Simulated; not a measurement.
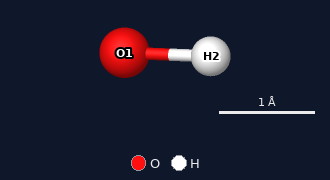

Figure 1. The structure as given in the input (ball-and-stick view, seen at a tilt; atoms are numbered from 1 in the order of the input). Bond lengths as drawn: H–O 0.96 Å.

Single-point calculation, with input and output: HO (charge −1)

The run: single-point calculation of HO, charge −1. Method and program: HF/cc-pVTZ, RHF.

Log:
```
Functional definition: HF
  name "HF"
  exchange = exact_x
  correlation = 0
276 factors; their error is unknown
mean field evaluation 1: about -2050.7826 eV, gradient 1.6e1 eV
mean field evaluation 2: about -2051.1601 eV, gradient 8.0e0 eV
mean field evaluation 4: about -2051.2501 eV, gradient 4.2e-1 eV
mean field evaluation 8: about -2050.8024 eV, gradient 1.6e1 eV
mean field -2051.27159230 eV, -75.3828406150 hartree, gradient 6.1e-5 eV, S^2 0.000000; 0 other end points of the search recorded, 0 dependent functions left out
reference -2051.27159230 eV, -75.3828406150 hartree; 5, 5 occupied and 39, 39 virtual orbitals, 276 factors
Total energy: -2051.27159230 eV, -75.3828406150 hartree
```

This output came from the following input.

Input file:
```yaml
crystal:
  periodic: [false, false, false]
  atoms:
    - {symbol: O, position_ang: [0.411800, -0.131800, 0.212500]}
    - {symbol: H, position_ang: [-0.411800, 0.131800, -0.212500]}
basis:
  gaussian: {orbitals: cc-pVTZ}
hamiltonian: {xc: hf}
total_charge: -1
```

Run as:
```bash
dft run run.yaml --threads 1 --pin off --max-ram 2610MiB --events-out events.jsonl --progress --plain --runs-dir runs
```

Key numbers:

| quantity | value |
| --- | --- |
| outcome | converged |
| total energy | −75.382841 hartree |
| basis functions | 44 |
| SCF solution under orbital rotations | stable |
| hardware | 1 thread of Intel Xeon @ 2.50GHz (Skylake/Cascade Lake), 189 GiB of memory available, shared host |
| peak memory | 0.081 GiB |

Timing: the run behind this (2 atoms in its input) took 0.19 s of wall time on one thread of Intel Xeon at 2.5 GHz (Skylake/Cascade Lake). The machine was shared with other jobs. The program was a development build.
